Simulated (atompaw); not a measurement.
# Pseudopotential generation for Mo

Molybdenum (Mo, Z = 42), core [Ar] 3d10, reference valence 4s2 4p6 4d5 5s0.75 5p0 (an ion of charge +0.25), valence charge 14. Computed at this level: PAW (atompaw) potential, PBE, scalar-relativistic, made with atompaw 4.2.0.5.

### Input file
```
Mo 42
GGA-PBE scalarrelativistic loggrid 1500 logderivrange -7 5 301
5 5 4 0 0 0
5 0 0.75
5 1 0
4 2 5
0 0 0
c
c
c
v
v
c
c
v
v
c
v
2
2.25 1.90 2.05 1.32
n
n
y
1.05
n
custom rrkj vanderbiltortho gaussian
bessel
1.80
2.25
1.70
2.25
2.25
2.25
```

The lines that ask for output files, and the closing END, are left off the end of the input.

Run as:
```bash
atompaw < Mo.input > Mo.log
```

### The program's output
```
 Completed calculations for Mo (AE)

 Exchange-correlation type: GGA, Perdew-Burke-Ernzerhof

 Radial integration grid is logarithmic
 r0 =   2.0453037E-04 h =   8.5902757E-03   n =      1500 rmax =   8.0000000E+01

 Scalar relativistic calculation

 AEatom converged in  35 iterations
   nz     =  42.00
   delta  =       1.464410546215E-15

 All Electron Orbital energies:
  n  l      occupancy      energy
  1  0      2.0000000E+00 -1.4570555E+03
  2  0      2.0000000E+00 -2.0588210E+02
  3  0      2.0000000E+00 -3.5138013E+01
  4  0      2.0000000E+00 -4.8443741E+00
  5  0      7.5000000E-01 -4.0028481E-01
  2  1      6.0000000E+00 -1.8406320E+02
  3  1      6.0000000E+00 -2.7987412E+01
  4  1      6.0000000E+00 -2.9443523E+00
  5  1      0.0000000E+00 -1.5909370E-01
  3  2      1.0000000E+01 -1.6354983E+01
  4  2      5.0000000E+00 -3.9007742E-01

 Total energy
   Total                    :    -8097.15129640007672

 ---
 Completed calculations for Mo (SC)

 Exchange-correlation type: GGA, Perdew-Burke-Ernzerhof

 Radial integration grid is logarithmic
 r0 =   2.0453037E-04 h =   8.5902757E-03   n =      1500 rmax =   8.0000000E+01

 Scalar relativistic calculation

 SCatom converged in   5 iterations
   nz     =  42.00
   delta  =       5.053865623040E-17

 Valence Electron Orbital energies:
  n  l      occupancy      energy
   4  0      2.0000000E+00 -4.8443741E+00
   5  0      7.5000000E-01 -4.0028481E-01
   4  1      6.0000000E+00 -2.9443523E+00
   5  1      0.0000000E+00 -1.5909370E-01
   4  2      5.0000000E+00 -3.9007742E-01

 Total energy
   Total                    :    -8097.15129637948121
   Valence                  :     -363.02154515575603

 PAW parameters:
       lmax =            2
         rc =    2.2636406620180112
        irc =         1085
   rc_shape =    1.9062767211501774
    rc_vloc =    2.0595189634594719
    rc_core =    1.3288498369295894
   Vloc: truncated form - Vps(r)=A.sin(qr)/r for r<rc
   Projector type: RRKJ pseudization + Vanderbilt ortho.
   Gaussian compensation charge shape with gausstol =   1.0000E-04

 Number of basis functions     6
 No.   n  nodes  l      Energy         Cp coeff         Occ
  1    4    3    0   -0.4844374E+01 -0.2202543E+00  0.2000000E+01
  2    5    4    0   -0.4002848E+00 -0.1903685E+01  0.7500000E+00
  3    4    2    1   -0.2944352E+01 -0.8228861E+00  0.6000000E+01
  4    5    3    1   -0.1590937E+00 -0.3533815E+01  0.0000000E+00
  5    4    1    2   -0.3900774E+00 -0.3998728E+01  0.5000000E+01
  6  999    2    2    0.1050000E+01 -0.1236635E+00  0.0000000E+00

 Eigenvalues of overlap operator (in the basis of projectors):
    1        7.02500972E-02
    2        7.29411519E-02
    3        8.33610430E-02
    4        1.29643706E+01
    5        1.47667416E+01
    6        3.62842433E+01

 Orbital leakage outside PAW augmentation regions
   orb  is_core?  %out_of_sphere
   1 0    T           0.00
   2 0    T           0.00
   3 0    T           0.00
   4 0    F           0.89
   5 0    F          85.53
   2 1    T           0.00
   3 1    T           0.00
   4 1    F           2.91
   5 1    F          95.82
   3 2    T           0.00
   4 2    F          30.04

 Summary of PAW energies
   Total valence energy     :   -363.02386393514121
   Smooth energy            :    155.49436911923951
   One center               :   -518.51823305438074
   Smooth kinetic           :     45.16742619548280
   Vloc energy              :     66.19787515929150
   Smooth exch-corr         :    -18.04285742796670
   One-center xc            :   -228.80992816706430
```

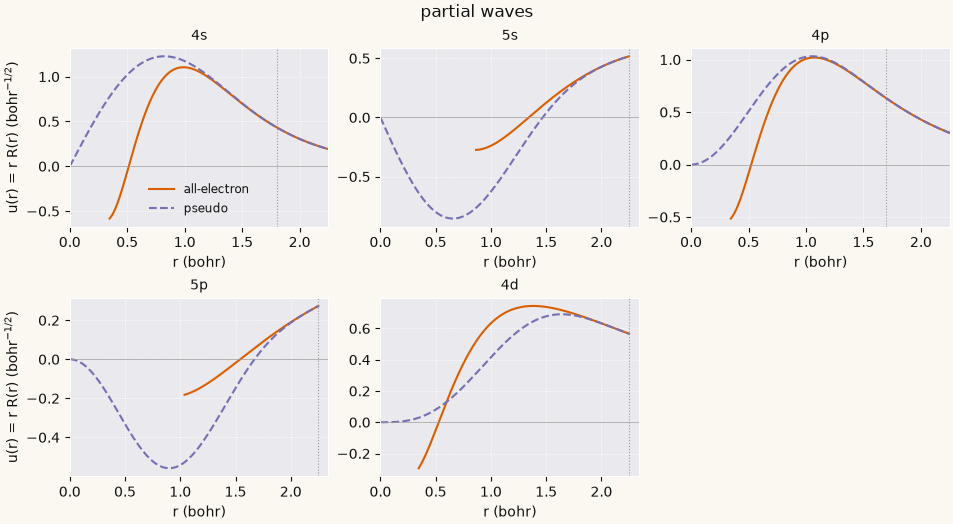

*Partial waves u(r) = r R(r), all-electron (solid) and pseudo (dashed). Dotted lines mark the matching radii. The innermost oscillations of some all-electron curves aren't drawn.*

Pseudo-waves: 4s has no node; 5s has a node at about 1.5 bohr; 4p has no node; 5p has a node at about 1.7 bohr; 4d has no node. A node in 5s and 5p is allowed, since a lower shell of the same l is also in the valence.

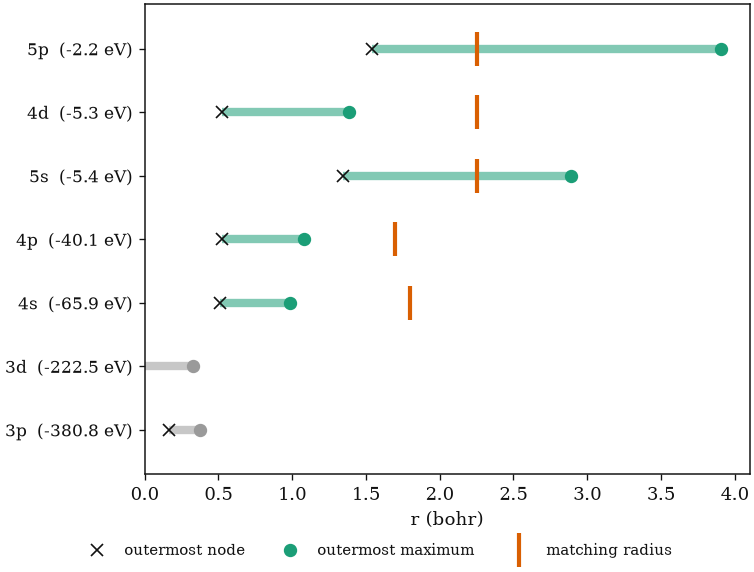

*Outer shells of the all-electron reference atom: each bar runs from the outermost node (or the nucleus) to the outermost maximum of u(r); the tick is the radius chosen for the pseudo-wave. Shells without a tick have no pseudo-wave of their own. Levels, nodes and maxima are from ld1.x, scalar-relativistic.*

- Radii against the shells: 4s: 1.80 bohr, outside the maximum; 4p: 1.70 bohr, outside the maximum; 5s: 2.25 bohr, between node and maximum; 4d: 2.25 bohr, outside the maximum; 5p: 2.25 bohr, between node and maximum.

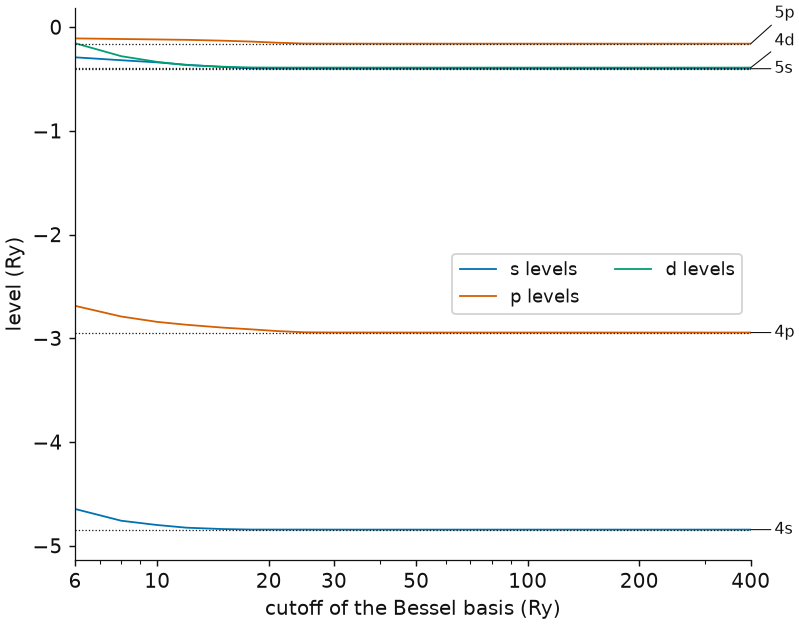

*The pseudo-atom Hamiltonian at the reference potential is diagonalised in spherical Bessel functions (20 bohr box) up to the cutoff. Curves: the lowest levels of each channel that holds a bound state. Dotted lines: the all-electron valence levels.*

- Ghost states: no ghost state below the valence levels in the s, p, d, f channels. The curves of the valence states settle on the dotted lines.
- All-electron valence levels: 4s: -4.8 Ry; 5s: -0.40 Ry; 4p: -2.94 Ry; 5p: -0.16 Ry; 4d: -0.39 Ry.

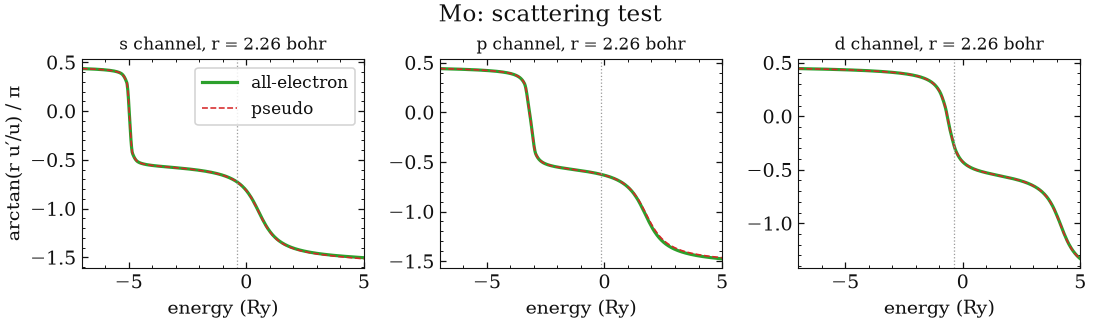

*Unwrapped phase arctan(r u′/u) in units of π against energy, all-electron (solid) and pseudo (dashed); the pseudo phase is matched to the all-electron one at the reference energy. Here u = r R(r). A near-vertical step is a level narrower than the spacing of the points behind the curves. The dotted line marks the reference energy of the channel.*

- Ghost states: the plot shows none: the two phases stay within 0.08 rad of each other in all channels drawn. The separate test gives: no ghost state below the valence levels in the s, p, d, f channels.
- First channel to depart above its reference energy: the p channel: its phase error passes 0.05 rad 1.8 Ry above its reference energy, while s stays within 0.05 rad to the top of the range.

### Key numbers

- outcome: generated
- cutoffs needed: 30 Ry and 50 Ry (the cutoffs, on a coarse ladder, from which the occupation-weighted sum of valence levels, in a spherical-Bessel basis at the reference potential, stays within 10 and 1 mRy of its value at 400 Ry); ghost states and empty shells don't enter this sum
- ghost test: no ghost state below the valence levels in the s, p, d, f channels (spherical-Bessel basis up to 400 Ry, 20 bohr box)
- lowest eigenvalue of the overlap operator S in a Bessel basis (separate test): 0.064 (p channel)
- overlap eigenvalues printed by atompaw (projector basis): 0.0703, 0.0729, 0.0834, 13, 14.8, 36.3
- share of each valence orbital outside the PAW sphere: 4s 1 %, 5s 86 %, 4p 3 %, 5p 96 %, 4d 30 %
- range over which the phases arctan(r u′/u) at the test radius agree within 0.05 rad (a looser test near the poles than one of phase shifts): s: over the whole range computed; p: up to about 1.6 Ry; d: over the whole range computed
- valence energy, all-electron and PAW: −363.0215 and −363.0239 Ry
- hardware: 1 CPU thread, shared host
- wall time: 4.1 s
